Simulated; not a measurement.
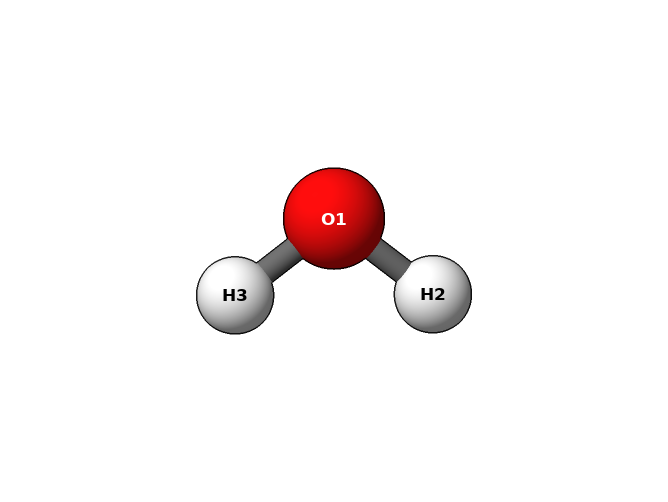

The questions are on Mulliken charges. Computed geometry: PBE0-D4/def2-TZVP optimisation. Properties computed with RKS PBE0-D4/def2-TZVP.

List the Mulliken charges.

```json
{"atom": "O1", "value (e)": "−0.65"}
{"atom": "H2", "value (e)": "0.32"}
{"atom": "H3", "value (e)": "0.32"}
```

Mulliken values depend strongly on the basis set and can even reverse the polarity of a bond.

Timing: the PBE0-D4/def2-TZVP relaxation behind this (3 atoms in its input) took 0.55 s (wall time) on 8 threads of Intel Xeon at 2.6 GHz. The host was shared with other jobs. The program was a development build.
